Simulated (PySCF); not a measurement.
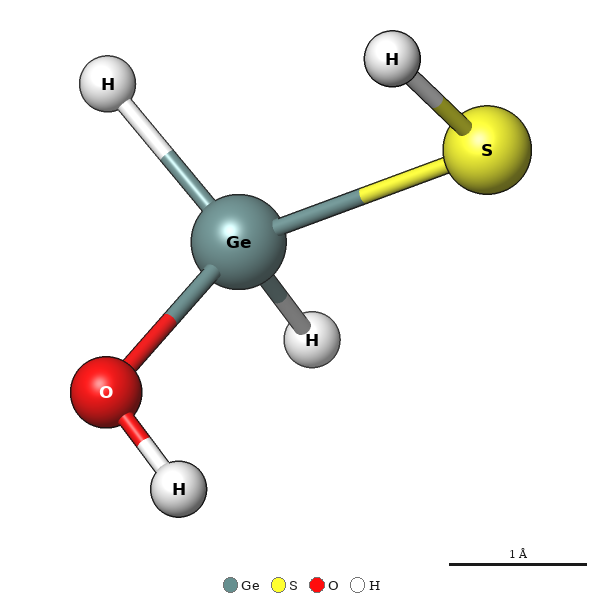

The computed structure is the end point of a PBE0-D4/def2-TZVP optimisation. No frequency run is at hand to confirm it as a minimum.

Count the atoms of each element.

Answer. GeH₄OS, 7 atoms: 1 germanium, 4 hydrogen, 1 oxygen and 1 sulfur.

Give the symmetry (Schoenflies symbol).

Answer. C1.

How many atoms are distinct by symmetry?

Answer. 7: 1 Ge, 1 S, 1 O, 1 H, 1 H, 1 H, 1 H.

Count the bonded pairs by element.

Answer. 2 Ge–H, 1 Ge–S, 1 O–H, 1 Ge–O, 1 S–H. Sticks follow a distance rule.

The PBE0-D4/def2-TZVP run behind this (7 atoms in its input) took 3.5 min of wall time on 4 threads of Arm Neoverse V2. The host was shared with other jobs.
